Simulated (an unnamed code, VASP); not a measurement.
# ZrS2 (1T-ZrS2 monolayer): VASP beside the unnamed code, part 2 of 3

Aim: how closely do two programs agree when they are given the same cell, functional and k mesh?

VASP 6.6.1 and the unnamed code.

So far: Set-up; VASP: band structure, PBE with D3(BJ).

## (3) the unnamed code: band structure, PBE with D3(BJ)

Level of this step: the unnamed code beside VASP: Kohn-Sham DFT, plane waves, PBE with D3(BJ) (unnamed code).

The unnamed code runs on its default PAW (the set named soft_2) files.

The same cell, functional, mesh and smearing now go to the unnamed code, which takes its cutoff from its data sets.

input.yaml reads:

```yaml
crystal:
  lattice:
    - [3.6424902635, 0.0, 0.0]
    - [-1.8212451317, 3.1544891012, 0.0]
    - [0.0, 0.0, 22.0]
  atoms:
    - { symbol: Zr, position: [0.0, 0.0, 0.5] }
    - { symbol: S, position: [0.3333333333, 0.6666666667, 0.4335309668] }
    - { symbol: S, position: [0.6666666667, 0.3333333333, 0.5664690332] }
hamiltonian:
  xc: pbe
  pseudopotentials: { kind: paw }
  dispersion: d3bj
kpoints:
  mp_grid: { grid: [9, 9, 1] }
  band_path:
    path:
      - [0.0, 0.0, 0.0]
      - [0.03846, 0.0, 0.0]
      - [0.07692, 0.0, 0.0]
      - [0.15385, 0.0, 0.0]
      - [0.19231, 0.0, 0.0]
      - [0.26923, 0.0, 0.0]
      - [0.30769, 0.0, 0.0]
      - [0.34615, 0.0, 0.0]
      - [0.42308, 0.0, 0.0]
      - [0.46154, 0.0, 0.0]
      - [0.5, 0.0, 0.0]
      - [0.48718, 0.02564, 0.0]
      - [0.47436, 0.05128, 0.0]
      - [0.44872, 0.10256, 0.0]
      - [0.4359, 0.12821, 0.0]
      - [0.41026, 0.17949, 0.0]
      - [0.39744, 0.20513, 0.0]
      - [0.37179, 0.25641, 0.0]
      - [0.35897, 0.28205, 0.0]
      - [0.34615, 0.30769, 0.0]
      - [0.33333, 0.33333, 0.0]
      - [0.30769, 0.30769, 0.0]
      - [0.25641, 0.25641, 0.0]
      - [0.23077, 0.23077, 0.0]
      - [0.20513, 0.20513, 0.0]
      - [0.15385, 0.15385, 0.0]
      - [0.12821, 0.12821, 0.0]
      - [0.07692, 0.07692, 0.0]
      - [0.05128, 0.05128, 0.0]
      - [0.0, 0.0, 0.0]
    npoints: 1
scf:
  occupations: { method: gaussian, width: 0.03 }
  n_extra_bands: 7
efield:
  axis: 3
  dipole_correction: true
  ramp_width: 0.04
output:
  forces: true
  eigenvalues: true
```

On the command line:

```sh
> dft run input.yaml --threads 4 --pin off --max-ram 9216MiB --backend cpu --events-out ev --progress --plain --runs-dir out
```

Numbers of over 12 decimals in the logs are rounded to 6 here.

Output:

```text
scf.n_extra_bands = 7 over 12 filled bands (N_el = 24.0): the run solves 19 bands
Engine: dft, aarch64-unknown-linux-gnu
Pseudopotentials: kind: paw
Pseudopotential: Zr, paw, valence charge 12, recommended cutoff 420 eV (normal), Zr.paw
Pseudopotential: S, paw, valence charge 6, recommended cutoff 420 eV (normal), S.paw
Functional definition: PBE
  parameter kappa = 0.804
  parameter beta = 0.066725
  exchange = pbe_x(kappa = kappa, mu = beta*pi^2/3)
  correlation = pbe_c(beta = beta)
Crystal: 3 atoms, lattice volume = 252.784 Å³
Basis set: ecut = 420 eV, 4861 PW (Γ), exchange–correlation on 50×50×300 points (8 copies of the dense FFT grid, shifted against one another)
Bands: 19, of which v1, the nominal top of the filled ones, is band 12 counted from 1 (11 counted from 0)
Symmetry: 6 space group operations
k-points: 12 of 81 (time reversal used)
Non-local potential: Zr, projectors of the file, l = 0: 3, l = 1: 2, l = 2: 2, l = 3: 2
Non-local potential: S, projectors of the file, l = 0: 2, l = 1: 2, l = 2: 2
PAW form: soft (Blöchl's): semilocal exchange-correlation on the pseudo side does not see the compensation charge
PAW one-centre angular grid: Zr, 590 points (default); XC on 64 Gauss nodes
PAW one-centre angular grid: S, 110 points (default); XC on 64 Gauss nodes
Initial density: superposition of atomic densities (neutral atoms: chi_scale 0, normalization atom), corrected by the library's trained network
Initial wavefunctions: pseudopotential atomic-orbital guess
Functional: x = pbe(κ = 0.804, μ = 0.219515), c = pbe(β = 0.066725)
SCF iter   1: F=—  HF=-5993.373907 eV  |F-HF|=—  |Δ(HF+E_count)|=         —  Δρ=7.75e-4  dr2=2.46e-3  ethr=1.77e-3  p=0.000 e·Å  D=2.50e-14 V/Å  ΔV_dip=-0.00 eV  dr2_dipole=3.57e-8  V_vac-E_F(+/−)=5.70/5.70 eV  ⟨swp⟩=8.2  Hψ=1495  notcnv=0  defer=2
efield: sawtooth ramp at fractional position 0.9800 (placed from the atoms, in the widest stretch of the axis that holds none; the zero of the levels goes with the place), width 0.0400; the density the first Hamiltonian is built on has a dipole p = 0.000 e·Å; the dipole correction subtracts the counter field D = 2.50e-14 V/Å, which shifts the + side's vacuum level by -0.00 eV against the − side's; the planar-averaged density in the ramp window peaks in size at 3.2e-6 e/Å³
preconditioner: auto → none  [insulator: Δε(μ)=1.093 eV  Ē_g=9.254 eV  σ=0.030 eV  W_gap=1.00  n_scr=12 (ndim 8)  ℏωp=9.3 eV  f_vac=0.701  D(μ)=0.00/eV (n_scr^D=0)  ε∞_Penn≈2.0]
SCF iter   2: F=—  HF=-5993.374101 eV  |F-HF|=—  |Δ(HF+E_count)|=   1.94e-4  Δρ=4.81e-4  dr2=1.51e-3  ethr=1.02e-5  p=-0.000 e·Å  D=-1.13e-4 V/Å  ΔV_dip=0.00 eV  dr2_dipole=7.42e-7  V_vac-E_F(+/−)=5.82/5.82 eV  ⟨swp⟩=2.2  Hψ=495  notcnv=0  defer=23
SCF iter   3: F=—  HF=-5993.374210 eV  |F-HF|=—  |Δ(HF+E_count)|=   1.09e-4  Δρ=3.16e-4  dr2=5.89e-4  ethr=6.31e-6  p=0.000 e·Å  D=2.42e-4 V/Å  ΔV_dip=-0.01 eV  dr2_dipole=3.22e-6  V_vac-E_F(+/−)=5.79/5.80 eV  ⟨swp⟩=2.0  Hψ=291  notcnv=0  defer=23
SCF iter   4: F=—  HF=-5993.374365 eV  |F-HF|=—  |Δ(HF+E_count)|=   1.55e-4  Δρ=1.42e-4  dr2=9.12e-5  ethr=2.46e-6  p=-0.000 e·Å  D=-3.29e-4 V/Å  ΔV_dip=0.01 eV  dr2_dipole=6.07e-6  V_vac-E_F(+/−)=5.82/5.81 eV  ⟨swp⟩=2.0  Hψ=262  notcnv=0  defer=23
SCF iter   5: F=—  HF=-5993.374715 eV  |F-HF|=—  |Δ(HF+E_count)|=   3.51e-4  Δρ=1.40e-4  dr2=3.95e-4  ethr=3.80e-7  p=0.002 e·Å  D=1.27e-3 V/Å  ΔV_dip=-0.03 eV  dr2_dipole=9.04e-5  V_vac-E_F(+/−)=5.82/5.84 eV  ⟨swp⟩=2.5  Hψ=318  notcnv=0  defer=23
SCF iter   6: F=—  HF=-5993.374747 eV  |F-HF|=—  |Δ(HF+E_count)|=   3.17e-5  Δρ=4.17e-5  dr2=2.82e-5  ethr=3.80e-7  p=0.000 e·Å  D=3.27e-4 V/Å  ΔV_dip=-0.01 eV  dr2_dipole=6.01e-6  V_vac-E_F(+/−)=5.83/5.84 eV  ⟨swp⟩=2.0  Hψ=264  notcnv=0  defer=23
SCF iter   7: F=—  HF=-5993.374764 eV  |F-HF|=—  |Δ(HF+E_count)|=   1.73e-5  Δρ=6.64e-6  dr2=6.84e-7  ethr=1.18e-7  p=0.000 e·Å  D=5.35e-5 V/Å  ΔV_dip=-0.00 eV  dr2_dipole=1.57e-7  V_vac-E_F(+/−)=5.84/5.84 eV  ⟨swp⟩=2.2  Hψ=259  notcnv=0  defer=23
SCF iter   8: F=-5993.374765 eV  HF=-5993.374765 eV  |F-HF|=4.59e-9  |Δ(HF+E_count)|=   3.39e-7  Δρ=1.34e-6  dr2=7.94e-9  ethr=4.17e-10  p=0.000 e·Å  D=1.59e-6 V/Å  ΔV_dip=-0.00 eV  dr2_dipole=9.36e-11  V_vac-E_F(+/−)=5.84/5.84 eV  ⟨swp⟩=12.5  Hψ=1357  notcnv=0
SCF 1 converged in 8 iterations: F = -5993.374765 eV  dr2 = 7.94e-9
  greatest PAW one-centre occupation: 0.995 electrons in one spin orbital (limit 2), on the Zr atom at site 0 (counted from 0), in its partial waves of l = 0
NSCF: frozen V_eff on 30 k-points
efield: sawtooth ramp at fractional position 0.9800 (kept from the solve that this one continues, or follows in the run), width 0.0400; the density the first Hamiltonian is built on has a dipole p = 0.000 e·Å; the dipole correction subtracts the counter field D = 1.59e-6 V/Å, which shifts the + side's vacuum level by -0.00 eV against the − side's; the planar-averaged density in the ramp window peaks in size at 3.0e-7 e/Å³
SCF converged after 8 iterations
Free energy (F): -5993.374765 eV
Harris-Foulkes:  -5993.374765 eV  (|F-HF|=4.59e-9)
Internal energy: -5993.374765 eV  (E = F + TS)
E sigma→0 (E₀):  -5993.374765 eV
Fermi energy:    -2.245388 eV
Dipole field:    D = -0.000010 V/Å  (p = -0.000014 e·Å, saw-weighted, corrected)
Work function:   Φ+ = 5.8390 eV   Φ− = 5.8388 eV
Levels:          The Fermi level and band energies are counted from a zero that moves with the ramp; work functions are not
--- Per-component energies (eV) ---
  E_band       = -398.802662
  E_kinetic    = 546.756971
  E_local      = -12033.048901  (includes V_loc(G=0)·N_el)
  E_nonlocal   = 134.573320
  E_hartree    = 5704.499927
  E_xc         = -356.827150
  E_vxc        = -366.875436  (∫ρ·V_xc dr)
  E_paw        = -4153.835364  (= ΣΔE_a)
  E_vpaw       = -89.204089  (= ΣTr[D̂ρ^β])
  E_aug_tail   = 0.000027  (compensation charges beyond the density's cutoff)
  E_efield     = 0.000000  (sawtooth field / dipole correction)
  E_vefield    = 0.000000  (∫n·V_field dr)
  E_ewald      = 4165.245881
  E_disp       = -0.739476  (pairwise vdW)
  E_smearing   = -0.000000  (= −TS)
  E_closure    = 0.000000  (closes the sum)
  Σ components = -5993.374765   (vs F -5993.374765, Δ=0.00e0)
--- Forces (eV/Å), atoms counted from 1 ---
  atom   1  Zr    -0.00000000    -0.00000000    -0.00001649
  atom   2  S      0.00000000    -0.00000000     0.01101456
  atom   3  S     -0.00000000     0.00000000    -0.01101021
  max |Σ_I F_I| component: 1.21e-5 eV/Å
--- Band table (eV; the first three rows and the last of 12) ---
  k-point 0: bands = [... 8 lower, -5.4100, -3.7017, -2.7978, -2.7978, -1.1189, -1.1189, -0.2451, 2.4151, ... 3 higher]
  k-point 1: bands = [... 8 lower, -5.3366, -3.5739, -3.4223, -3.1262, -1.0525, -0.7121, -0.0655, 1.9007, ... 3 higher]
  k-point 2: bands = [... 8 lower, -5.1936, -4.8370, -3.5769, -3.2542, -1.2582, -0.0691, 0.3253, 1.6918, ... 3 higher]
  k-point 11: bands = [... 8 lower, -5.9213, -4.6571, -4.6571, -4.3978, -0.3473, 0.3647, 0.3647, 2.5531, ... 3 higher]
```

Elapsed: 3.1 s, on 4 threads of Arm Neoverse V1, shared host; peak memory 0.48 GiB; 12 s of CPU time.

Reading the cycles: dr2 is the Hartree energy of the density residual (eV), the measure of convergence; HF is the Harris–Foulkes estimate of the energy, which meets the free energy F at convergence.

## (4) Differences

Known differences besides the PAW data sets themselves: the cutoff is 420 eV in the unnamed code and 350 eV in VASP (PREC = Normal). Total energies have different zeros and are not compared.

Both answers:

| quantity | unnamed code | VASP | difference |
| --- | --- | --- | --- |
| gap over the path points (eV) | 1.082 | 1.079 | +0.003 |

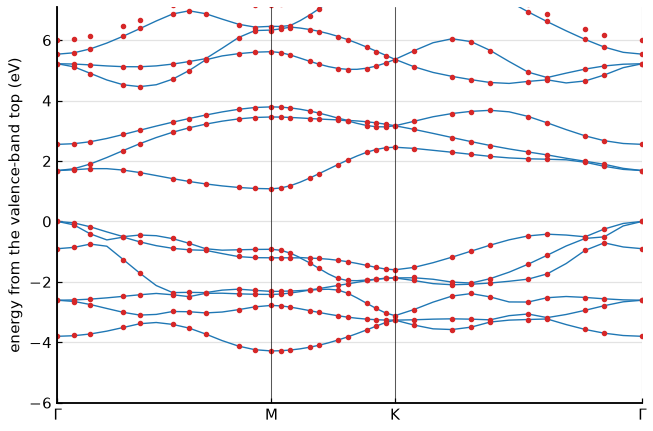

Bands from VASP (lines) and levels from the unnamed code (dots). Dots without a line are higher empty bands that the VASP plot leaves out.

Levels at points of the path, from each program's valence-band top (eV; 4 filled, then empty):

| k (reciprocal lattice) | unnamed code | VASP |
| --- | --- | --- |
| 0.000 0.000 0.000 | -2.61 -0.90 0.00 0.00 1.68 1.68 2.55 | -2.61 -0.90 0.00 0.00 1.68 1.68 2.55 |
| 0.038 0.000 0.000 | -2.60 -0.86 -0.12 -0.05 1.71 1.74 2.57 | -2.60 -0.86 -0.12 -0.05 1.71 1.74 2.57 |
| 0.077 0.000 0.000 | -2.58 -0.75 -0.41 -0.18 1.74 1.90 2.64 | -2.57 -0.75 -0.41 -0.18 1.75 1.90 2.64 |
| 0.154 0.000 0.000 | -2.48 -1.26 -0.52 -0.50 1.70 2.34 2.88 | -2.48 -1.26 -0.52 -0.51 1.70 2.35 2.88 |
| 0.192 0.000 0.000 | -2.43 -1.71 -0.68 -0.45 1.62 2.57 3.02 | -2.43 -1.71 -0.68 -0.45 1.62 2.57 3.02 |
| 0.269 0.000 0.000 | -2.43 -2.36 -0.89 -0.56 1.42 2.95 3.28 | -2.43 -2.36 -0.89 -0.57 1.42 2.95 3.28 |
| 0.308 0.000 0.000 | -2.49 -2.35 -0.94 -0.72 1.32 3.09 3.40 | -2.49 -2.35 -0.94 -0.73 1.32 3.10 3.40 |
| 0.346 0.000 0.000 | -2.37 -2.36 -0.96 -0.90 1.24 3.21 3.52 | -2.38 -2.36 -0.96 -0.91 1.24 3.22 3.52 |
| 0.423 0.000 0.000 | -2.40 -2.23 -1.16 -0.94 1.13 3.39 3.71 | -2.40 -2.24 -1.17 -0.94 1.12 3.39 3.71 |
| 0.462 0.000 0.000 | -2.41 -2.27 -1.19 -0.93 1.09 3.43 3.76 | -2.41 -2.28 -1.20 -0.93 1.09 3.44 3.77 |

At this near-relaxed geometry the largest component of a force difference is 15 meV/Å. Among the levels compared (up to four filled and three empty ones at each point), filled levels agree within 11 meV and empty ones within 7 meV.

## (5) the unnamed code: band structure, PBE with D3(BJ), spin-orbit coupling

The same path points are solved in both programs, so levels can be compared one by one.

input.yaml: that of step 3 with these lines changed.

```diff
@@ -11,4 +11,7 @@
   xc: pbe
-  pseudopotentials: { kind: paw }
+  pseudopotentials: { kind: paw_fr }
   dispersion: d3bj
+magnetization:
+  noncollinear: true
+  spin_orbit: true
 kpoints:
@@ -50,3 +53,3 @@
   occupations: { method: gaussian, width: 0.03 }
-  n_extra_bands: 7
+  n_extra_bands: 14
 efield:
@@ -58 +61,5 @@
   eigenvalues: true
+  write_density: true
+  write_potential: true
+  elf: true
+  volumetric_format: npy
```

Output:

```text
[...]
non-collinear run that drives no moment, with spin-orbit: no starting moment large enough to seed its density (crystal.atoms[].spin), no starting occupations that ask for one, no magnetisation constraint and no magnetic field, so the semilocal B_xc is pinned to zero
Crystal: 3 atoms, lattice volume = 252.784 Å³
[...]
k-point 1: bands = [... 20 lower, -3.4180, -3.4180, -3.1202, -3.1202, -1.0517, -1.0517, -0.7115, -0.7115, ... 10 higher]
  k-point 2: bands = [... 20 lower, -3.5801, -3.5801, -3.2503, -3.2503, -1.2571, -1.2571, -0.0695, -0.0695, ... 10 higher]
  k-point 11: bands = [... 20 lower, -4.6549, -4.6549, -4.3973, -4.3973, -0.3469, -0.3469, 0.3333, 0.3333, ... 10 higher]
[key lines of the parts left out:]
SCF converged after 10 iterations
Magnetization: |M| = 0.0000 μB,  M = (+0.0000, +0.0000, +0.0000) μB
Free energy (F): -5994.241438 eV
Fermi energy:    -2.223867 eV
Dipole field:    D = -0.000010 V/Å  (p = -0.000014 e·Å, saw-weighted, corrected)
Work function:   Φ+ = 5.8175 eV   Φ− = 5.8173 eV
```

Elapsed: 22 s, on 4 threads; peak memory 1.1 GiB.

## (6) VASP: band structure, PBE with D3(BJ), spin-orbit coupling

The same cell, functional, mesh and smearing now go to VASP, with its own data sets and cutoff.

INCAR reads:

```
SYSTEM = ZrS2
PREC = Normal
ENCUT = 350
EDIFF = 1E-06
NELM = 120
ISMEAR = 0
SIGMA = 0.03
LREAL = .FALSE.
ALGO = Fast
GGA = PE
IVDW = 12
LNONCOLLINEAR = .TRUE.
MAGMOM = 0 0 0 0 0 0 0 0 0
NBANDS = 36
GGA_COMPAT = .FALSE.
LASPH = .TRUE.
LSORBIT = .TRUE.
LMAXMIX = 4
LWAVE = .FALSE.
LCHARG = .FALSE.
KPAR = 4
IDIPOL = 3
LDIPOL = .TRUE.
DIPOL = 0.5 0.5 0.5
```

POSCAR reads:

```
ZrS2
1.0
    3.6424902635      0.0000000000      0.0000000000
   -1.8212451317      3.1544891012      0.0000000000
    0.0000000000      0.0000000000     22.0000000000
Zr S
1 2
Direct
    0.0000000000      0.0000000000      0.5000000000
    0.3333333333      0.6666666667      0.4335309668
    0.6666666667      0.3333333333      0.5664690332
```

KPOINTS reads:

```
Automatic mesh
0
Gamma
9 9 1
0 0 0
```

KPOINTS_OPT reads:

```
Line mode
14
Line-mode
Reciprocal
  0.00000000   0.00000000   0.00000000 GAMMA
  0.50000000   0.00000000   0.00000000 M

  0.50000000   0.00000000   0.00000000 M
  0.33333333   0.33333333   0.00000000 K

  0.33333333   0.33333333   0.00000000 K
  0.00000000   0.00000000   0.00000000 GAMMA
```

The projector-augmented-wave data sets are Zr_sv and S (PBE family, release 64).

On the command line:

```sh
> mpirun -np 4 vasp_ncl
```

Output:

```text
[banner, memory and clock lines left out]
running    4 mpi-ranks, on    1 nodes
[...]
LDA part: xc-table for (Slater+PW92), standard interpolation
 POSCAR, INCAR and KPOINTS ok, starting setup
[...]
entering main loop
       N       E                     dE             d eps       ncg     rms          rms(c)
DAV:   1     0.165850119944E+03    0.16585E+03   -0.85343E+03  1096   0.757E+02
DAV:   2    -0.125897912718E+01   -0.16711E+03   -0.16017E+03  1192   0.220E+02
DAV:   3    -0.223151873833E+02   -0.21056E+02   -0.20833E+02  1324   0.698E+01
DAV:   4    -0.235775370132E+02   -0.12623E+01   -0.12573E+01  1376   0.163E+01
[...]
RMM:   9    -0.214845287570E+02    0.24741E-01   -0.16078E-01  1364   0.200E+00    0.523E-01
RMM:  10    -0.214891748837E+02   -0.46461E-02   -0.60613E-02  1480   0.100E+00    0.453E-01
RMM:  11    -0.214894249280E+02   -0.25004E-03   -0.21314E-02  1471   0.601E-01    0.307E-01
WARNING in EDDRMM: call to ZHEGV failed, returncode =   6  3     23
[...]
1 F= -.22230257E+02 E0= -.22230257E+02  d E =-.435214E-44  mag=    -0.0000     0.0000    -0.0000
 Start KPOINTS_OPT (optional k-point list driver)
k-point batch [1-12\42]
       N       E                     dE             ncg
DAV:   1    -0.258333651513E+04   -0.52647E+04     1080
DAV:   2    -0.466590307357E+04   -0.20826E+04     1172
DAV:   3    -0.492648608167E+04   -0.26058E+03     1320
DAV:   4    -0.494317043987E+04   -0.16684E+02     1360
DAV:   5    -0.494381214640E+04   -0.64171E+00     1344
DAV:   6    -0.494382002095E+04   -0.78745E-02     1216
DAV:   7    -0.494382026717E+04   -0.24622E-03     1360
DAV:   8    -0.494382027453E+04   -0.73625E-05     1208
DAV:   9    -0.494382027477E+04   -0.23501E-06      864
[...]
k-point batch [37-42\42]
       N       E                     dE             ncg
DAV:   1     0.167422320453E+04   -0.16776E+04      552
DAV:   2     0.667252473645E+03   -0.10070E+04      560
DAV:   3     0.534917373974E+03   -0.13234E+03      648
DAV:   4     0.524800681720E+03   -0.10117E+02      712
DAV:   5     0.524428911156E+03   -0.37177E+00      652
DAV:   6     0.524423233043E+03   -0.56781E-02      604
DAV:   7     0.524423054564E+03   -0.17848E-03      700
DAV:   8     0.524423050250E+03   -0.43142E-05      616
DAV:   9     0.524423050107E+03   -0.14265E-06      464
```

Parts of OUTCAR (step 6):

```text
 Edisp (eV)   -0.73941

  Total       0.00263     0.00263    -0.11153     0.00000     0.00000    -0.00000
  in kB       0.01670     0.01670    -0.70687     0.00000     0.00000    -0.00000
  external pressure =       -0.22 kB  Pullay stress =        0.00 kB

 POSITION                                       TOTAL-FORCE (eV/Angst)
 -----------------------------------------------------------------------------------
      0.00000      0.00000     11.00000         0.000000      0.000000      0.000000
     -0.00000      2.10299      9.53768        -0.000000      0.000000     -0.004610
      1.82125      1.05150     12.46232         0.000000     -0.000000      0.004610
 -----------------------------------------------------------------------------------
    total drift:                                0.000000      0.000000      0.000000

  FREE ENERGIE OF THE ION-ELECTRON SYSTEM (eV)
  ---------------------------------------------------
  free  energy   TOTEN  =       -22.2302567707 eV

  energy  without entropy=      -22.2302567707  energy(sigma->0) =      -22.23025677

[... 1 part as in an earlier step ...]

[... 2 further parts left out ...]
[key lines of the parts left out:]
E-fermi :  -3.1085
```

## (7) Comparison

What differs besides the data sets and the points named for the pairs above, as far as they apply: spin-orbit coupling enters by fully relativistic files in the unnamed code and inside the spheres in VASP. Total energies have different zeros and are not compared.

Both answers:

| quantity | unnamed code | VASP | difference |
| --- | --- | --- | --- |
| gap over the path points (eV) | 1.041 | 1.036 | +0.005 |

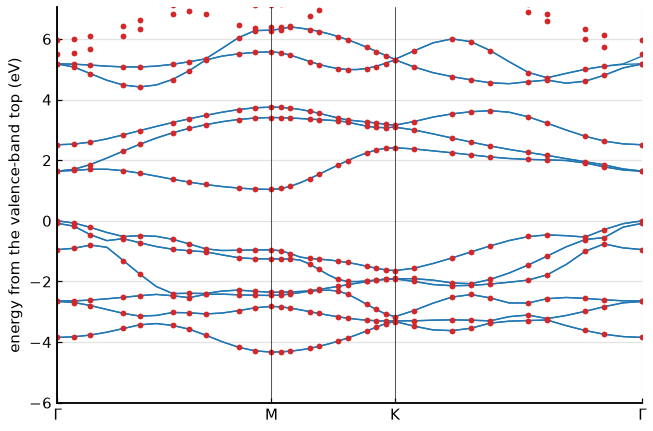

Bands from VASP (lines) and levels from the unnamed code (dots). Dots without a line are higher empty bands that the VASP plot leaves out.

Levels at points of the path, from each program's valence-band top (eV; 8 filled, then empty):

```csv
k (reciprocal lattice),unnamed code,VASP
0.000 0.000 0.000,-2.65 -2.65 -0.95 -0.95 -0.08 -0.08 0.00 0.00 1.64 1.64 1.64 1.64 2.52 2.52,-2.65 -2.65 -0.95 -0.95 -0.08 -0.08 0.00 0.00 1.64 1.64 1.64 1.64 2.51 2.51
0.038 0.000 0.000,-2.64 -2.64 -0.91 -0.91 -0.17 -0.17 -0.07 -0.07 1.66 1.66 1.70 1.70 2.54 2.54,-2.64 -2.64 -0.91 -0.91 -0.17 -0.17 -0.07 -0.07 1.66 1.66 1.70 1.70 2.53 2.53
0.077 0.000 0.000,-2.62 -2.62 -0.80 -0.80 -0.46 -0.46 -0.21 -0.21 1.70 1.70 1.86 1.86 2.60 2.60,-2.62 -2.62 -0.80 -0.80 -0.46 -0.46 -0.21 -0.21 1.70 1.70 1.86 1.86 2.60 2.60
0.154 0.000 0.000,-2.52 -2.52 -1.31 -1.31 -0.59 -0.59 -0.52 -0.52 1.66 1.66 2.30 2.30 2.84 2.84,-2.52 -2.52 -1.31 -1.31 -0.59 -0.59 -0.52 -0.52 1.65 1.65 2.30 2.30 2.84 2.84
0.192 0.000 0.000,-2.47 -2.47 -1.76 -1.76 -0.72 -0.72 -0.48 -0.48 1.57 1.57 2.52 2.52 2.98 2.98,-2.47 -2.47 -1.76 -1.76 -0.72 -0.72 -0.49 -0.49 1.57 1.57 2.53 2.53 2.98 2.98
0.269 0.000 0.000,-2.47 -2.47 -2.40 -2.40 -0.94 -0.94 -0.60 -0.60 1.37 1.37 2.90 2.90 3.24 3.24,-2.47 -2.47 -2.40 -2.40 -0.94 -0.94 -0.61 -0.61 1.37 1.37 2.90 2.90 3.24 3.24
0.308 0.000 0.000,-2.53 -2.53 -2.39 -2.39 -0.99 -0.99 -0.76 -0.76 1.28 1.28 3.05 3.05 3.37 3.37,-2.53 -2.53 -2.39 -2.39 -0.99 -0.99 -0.76 -0.76 1.28 1.28 3.05 3.05 3.37 3.37
0.346 0.000 0.000,-2.42 -2.42 -2.40 -2.40 -1.02 -1.02 -0.92 -0.92 1.20 1.20 3.17 3.17 3.48 3.48,-2.43 -2.43 -2.40 -2.40 -1.02 -1.02 -0.93 -0.93 1.20 1.20 3.17 3.17 3.48 3.48
0.423 0.000 0.000,-2.44 -2.44 -2.28 -2.28 -1.21 -1.21 -0.97 -0.97 1.08 1.08 3.34 3.34 3.67 3.67,-2.44 -2.44 -2.29 -2.29 -1.22 -1.22 -0.97 -0.97 1.08 1.08 3.34 3.34 3.67 3.67
0.462 0.000 0.000,-2.46 -2.46 -2.31 -2.31 -1.25 -1.25 -0.96 -0.96 1.05 1.05 3.39 3.39 3.73 3.73,-2.46 -2.46 -2.33 -2.33 -1.25 -1.25 -0.96 -0.96 1.05 1.05 3.39 3.39 3.73 3.73
```

At this near-relaxed geometry the largest component of a force difference is 16 meV/Å. Among the levels compared (up to four filled and three empty ones at each point), filled levels agree within 12 meV and empty ones within 5 meV.

[end of part 2 of 3]

[Lines on the potential files, build, host, timing and source positions are cut from VASP's logs without a mark.]

[Logs are printed without paths, hosts, clocks, repeated set-up lines and the standing remarks that a program may print on its own settings, such as how far it seeks lower states.]

[Hosts, paths, dates, database ids (printed as entryN), source tags and the programs' standing remarks are cut or masked in the printed files.]
